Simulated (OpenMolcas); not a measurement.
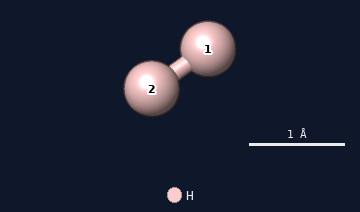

The structure as given in the input (ball-and-stick view, seen at an oblique angle; atoms are numbered from 1 in the order of the input). Bond lengths as drawn: H–H 0.75 Å.

# Geometry relaxation, with input and output: H$_{2}$ (part 1 of 4)

System: H$_{2}$, SMILES [H][H].
Method: HF/3-21G, RHF (OpenMolcas 26.06).

The geometry comes from this level: PBE0-D4/def2-TZVP.

## Input
```
>>> EXPORT MOLCAS_PRINT=2

&GATEWAY
 BasLib = $CurrDir
 Coord
 2
 angstrom
 H        0.319300      -0.099200       0.165500
 H       -0.319300       0.099200      -0.165500
 Basis = 3-21G
 Group = NoSym
>>> EXPORT MOLCAS_MAXITER=50
>>> Do While

&SEWARD

&SCF
 PrOrbitals = 0

&SLAPAF
>>> EndDo
>>> COPY $Project.Opt.xyz $CurrDir/final.xyz
>>> COPY $Project.slapaf.h5 $CurrDir/final.slapaf.h5

&MCKINLEY

&MCLR
 Thermochemistry
 2
 1.0
 298.15
 End of PT
```

Run on 1 thread of Intel Xeon (Granite Rapids), 64 GiB of memory available, shared host.

Run as:
```bash
export MOLCAS_MEM=1860
pymolcas test.inp > test.log
```

## What the program printed
```
--- Start Module: gateway ---

                                              &GATEWAY

                       available to each process: 1.9 GB of memory, 1 thread

 Basis Set     1 Label: H.3-21G
 Basis set is read from library:.
 basistype.tbl is not found

++    Symmetry information:
      ---------------------

                    Character Table for C1

                             E
                    a        1  x, y, xy, Rz, z, xz, Ry, yz, Rx, I
--

++    Basis set information:
      ----------------------

      Basis set label: H.3-21G.........

      Electronic valence basis set:
      ------------------
      Associated Effective Charge   1.000000 au
      Associated Actual Charge      1.000000 au
      Nuclear Model: Point charge

      Shell  nPrim  nBasis  Cartesian Spherical Contaminant
         s       3       2        X
--

++    Molecular structure info:
      -------------------------

                    ************************************************
                    **** Cartesian Coordinates / bohr, angstrom ****
                    ************************************************

     Center  Label                x              y              z                     x              y              z
        1      H1               0.603390      -0.187461       0.312750              0.319300      -0.099200       0.165500
        2      H2              -0.603390       0.187461      -0.312750             -0.319300       0.099200      -0.165500
--

            Nuclear Potential Energy              0.70921424 au

--- Stop Module: gateway /rc=_RC_ALL_IS_WELL_ ---

>>> EXPORT MOLCAS_MAXITER = 50

--- Start Module: seward ---

                                              &SEWARD

                       available to each process: 1.9 GB of memory, 1 thread

               SEWARD will generate:
                  Multipole Moment integrals up to order  2
                  Kinetic Energy integrals
                  Nuclear Attraction integrals (point charge)
                  One-Electron Hamiltonian integrals
                  Velocity integrals
                  Orbital angular momentum around (  0.0000   0.0000   0.0000 )
                  Velocity quadrupole around (  0.0000   0.0000   0.0000 )
                  Two-Electron Repulsion integrals

                   Integrals are discarded if absolute value <: 1.00E-14
                   Integral cutoff threshold is set to       <: 1.00E-16

            Nuclear Potential Energy              0.70921424 au

      Basis set specifications :
      Symmetry species         a
      Basis functions            4

--- Stop Module: seward /rc=_RC_ALL_IS_WELL_ ---

--- Start Module: scf ---

                                                &SCF

                       available to each process: 1.9 GB of memory, 1 thread

++    Input section:
      --------------

      Header of the integral files:

      Cartesian coordinates in angstrom:
      -----------------------------------------------------
      No.  Label        X            Y            Z
      -----------------------------------------------------
       1   H1         0.31930000  -0.09920000   0.16550000
       2   H2        -0.31930000   0.09920000  -0.16550000
      -----------------------------------------------------
      Nuclear repulsion energy =    0.70921424
--

++    Orbital specifications:
      -----------------------

      Symmetry species               1
                                     a
      Frozen orbitals                0
      Occupied orbitals              1
      Secondary orbitals             3
      Deleted orbitals               0
      Total number of orbitals       4
      Number of basis functions      4
--

      Molecular charge                           0.000

++    Optimization specifications:
      ----------------------------

      SCF Algorithm: Conventional
      Minimized density differences are used
      Number of density matrices in core                 5
      Maximum number of NDDO SCF iterations            400
      Maximum number of HF SCF iterations              400
      Threshold for SCF energy change             1.00E-09
      Threshold for density matrix                1.00E-04
      Threshold for Fock matrix                   1.50E-04
      Threshold for linear dependence             1.00E-09
      Threshold at which DIIS is turned on        1.50E-01
      Maximum depth in the DIIS procedure                5
      Maximum depth in the BFGS Hessian update          30
      Threshold at which QNR/C2DIIS is turned on  7.50E-02
      Threshold for Norm(delta) (QNR/C2DIIS)      1.00E-03
      All orbitals punched on: SCFORB
--

      Input vectors read from INPORB
      Orbital file label: *Guess orbitals

++ Convergence information
                                   SCF        iterations: Energy and convergence statistics

Iter     Tot. SCF        One-elec.       Two-elec.     Energy      Max Dij or  Max Fij      DNorm      TNorm      AccCon     Time
         Energy          Energy          Energy        Change      Delta Norm                                                in Sec.
   1    -1.114376626    -2.437251680     0.613660814   0.00E+00    9.79E-02*   7.42E-02*    9.55E-01   1.78E+00   None         0.
   2    -1.122694912    -2.477107105     0.645197953  -8.32E-03*   1.40E-02*   1.06E-02*    1.50E-01   1.82E+00   EDIIS        0.
   3    -1.122863798    -2.481886541     0.649808502  -1.69E-04*   7.89E-07    1.78E-03*    2.17E-03   1.83E+00   c2DIIS       0.
   4    -1.122867374    -2.482668355     0.650586740  -3.58E-06*   2.67E-07    4.04E-07     6.39E-12   1.83E+00   QNRc2DIIS    0.
   5    -1.122867374    -2.482668532     0.650586917  -2.46E-13    4.49E-08    5.82E-08     2.16E-11   1.83E+00   QNRc2DIIS    0.

       Convergence after   5 Iterations
--

 *****************************************************************************************************************************
 *                                             SCF/KS-DFT Program, Final results                                             *
 *                                                       Final Results                                                       *
 *****************************************************************************************************************************

::    Total SCF energy                                 -1.1228673743
      One-electron energy                              -2.4826685321
      Two-electron energy                               0.6505869169
      Nuclear repulsion energy                          0.7092142408
      Kinetic energy (interpolated)                     1.1099036136
      Virial theorem                                    1.0116800780
      Total spin, S(S+1)                                0.0000000000
      Total spin, S                                     0.0000000000
      Max non-diagonal density matrix element           0.0000000899
      Max non-diagonal Fock matrix element              0.0000000098

      No orbitals printed

++    Molecular charges:
      ------------------

      Mulliken charges per centre
      ---------------------------

                H1      H2
      Total    1.0000  1.0000

      N-E      0.0000 -0.0000

      Total electronic charge=    2.000000

      Total            charge=    0.000000
--

++    Molecular properties:
      ---------------------

      Charge (e):
                      =    0.0000
      Dipole Moment (debye):
      Origin of the operator (angstrom)=    0.0000    0.0000    0.0000
                   X=  4.3387E-15               Y= -1.3051E-15               Z=  2.2046E-15           Total=  5.0386E-15
      Quadrupole Moment (debye*angstrom):
      Origin of the operator (angstrom)=    0.0000    0.0000    0.0000
                  XX= -1.6903E+00              XY= -9.9086E-02              XZ=  1.6531E-01              YY= -1.9785E+00
                  YZ= -5.1358E-02              ZZ= -1.9236E+00
      In traceless form (debye*angstrom)
                  XX=  2.6070E-01              XY= -1.4863E-01              XZ=  2.4796E-01              YY= -1.7152E-01
                  YZ= -7.7038E-02              ZZ= -8.9175E-02
--

--- Stop Module: scf /rc=_RC_ALL_IS_WELL_ ---

--- Start Module: slapaf ---

                                              &SLAPAF

                       available to each process: 1.9 GB of memory, 1 thread

--- Stop Module: slapaf /rc=_RC_INVOKED_OTHER_MODULE_ ---

--- Start Module: alaska ---

                                              &ALASKA

                       available to each process: 1.9 GB of memory, 1 thread

                     Threshold for contributions to the gradient: 1.000E-07

                    ********************************************
                    * Symmetry Adapted Cartesian Displacements *
                    ********************************************

           Irreducible representation : a
           Basis function(s) of irrep: x, y, xy, Rz, z, xz, Ry, yz, Rx, I

 Basis Label        Type   Center Phase
   1   H1           x         1     1
   2   H1           y         1     1
   3   H1           z         1     1
   4   H2           x         2     1
   5   H2           y         2     1
   6   H2           z         2     1

                     No automatic utilization of translational and rotational invariance of the energy is employed.

 Conventional ERI gradients!

 **************************************************
 *              Molecular gradients               *
 **************************************************

  Irreducible representation: a
 ------------------------------------------------------------------------------------------
                              X                       Y                       Z
 ------------------------------------------------------------------------------------------
  H1                7.30989499510376E-03   -2.27103533828472E-03    3.78887448070667E-03
  H2               -7.30989499510376E-03    2.27103533828472E-03   -3.78887448070667E-03
 ------------------------------------------------------------------------------------------

--- Stop Module: alaska /rc=_RC_ALL_IS_WELL_ ---

--- Start Module: slapaf ---

                                              &SLAPAF

                       available to each process: 1.9 GB of memory, 1 thread

++       Slapaf input parameters:
         ------------------------

 Maximum number of iterations:                50
 Convergence test a la Schlegel.
 Convergence criterion on gradient/para.<=: 3.0E-04
 Convergence criterion on step/parameter<=: 3.0E-04
 Convergence criterion on energy change <=: 0.0E+00
 Parameters for step-restricted optimization
 Maximum step length (initial seed):       3.00E-01

 -RFO activated with parameters:
   Maximum number of data points used in RFO:      5
 Line search is performed

 -Optimization for minimum.
  Optimization method: RS-RFO.

 -Initial Hessian guessed by Hessian Model Function (HMF).
  HMF augmented with weak interactions.

 -Hessian update method: Broyden-Fletcher-Goldfarb-Shanno
  Maximum number of points in Hessian update:  5

 -Relaxation will be done on non-redundant internal coordinates, based on
  force constant weighted redundant internal coordinates.

--

 ******************************************
 * Statistics of the internal coordinates *
 ******************************************
 Translations and Rotations:         0
 Bonds                     :         1
 Angles                    :         0
 Torsions                  :         0
 Out-of-plane angles       :         0

**********************************************************************************************************************
*                                    Energy Statistics for Geometry Optimization                                     *
**********************************************************************************************************************
                       Energy     Grad      Grad              Step                 Estimated   Geom       Hessian
Iter      Energy       Change     Norm      Max    Element    Max     Element     Final Energy Update Update   Index
  1     -1.12286737  0.00000000 0.012079 -0.008541 nrc001  -0.022388  nrc001       -1.12296298 RS-RFO  None      0

       +----------------------------------+----------------------------------+
       +    Cartesian Displacements       +    Gradient in internals         +
       +  Value      Threshold Converged? +  Value      Threshold Converged? +
 +-----+----------------------------------+----------------------------------+
 + RMS + 1.1194E-02  1.2000E-03     No    + 1.2079E-02  3.0000E-04     No    +
 +-----+----------------------------------+----------------------------------+
 + Max + 1.1194E-02  1.8000E-03     No    + 8.5409E-03  4.5000E-04     No    +
 +-----+----------------------------------+----------------------------------+

 Convergence not reached yet!

*****************************************************************************************************************
*****************************************************************************************************************

++ Geometry section

********************************************************************************
  Geometrical information of the new structure
********************************************************************************

 *********************************************************
 * Nuclear coordinates for the next iteration / bohr     *
 *********************************************************
  ATOM              X               Y               Z
  H1               0.593809       -0.184484        0.307784
  H2              -0.593809        0.184484       -0.307784

 *********************************************************
 * Nuclear coordinates for the next iteration / angstrom *
 *********************************************************
  ATOM              X               Y               Z
  H1               0.314230       -0.097625        0.162872
  H2              -0.314230        0.097625       -0.162872

                    ***************************************
                    *    InterNuclear Distances / bohr    *
                    ***************************************

               1 H1            2 H2
    1 H1       0.000000
    2 H2       1.387624        0.000000

                    *******************************************
                    *    InterNuclear Distances / angstrom    *
                    *******************************************

               1 H1            2 H2
    1 H1       0.000000
    2 H2       0.734299        0.000000
--
--- Stop Module: slapaf /rc=_RC_CONTINUE_LOOP_ ---

>>> END DO

--- Start Module: seward ---
--- Stop Module: seward /rc=_RC_ALL_IS_WELL_ ---

--- Start Module: scf ---
--- Stop Module: scf /rc=_RC_ALL_IS_WELL_ ---

--- Start Module: slapaf ---
--- Stop Module: slapaf /rc=_RC_INVOKED_OTHER_MODULE_ ---

--- Start Module: alaska ---
--- Stop Module: alaska /rc=_RC_ALL_IS_WELL_ ---

--- Start Module: slapaf ---
```

Run time: the OpenMolcas run behind this (2 atoms in its input) took 4.2 s (wall time) on one thread of Intel Xeon 6975P-C (Granite Rapids). The machine was shared, so the time is rough.
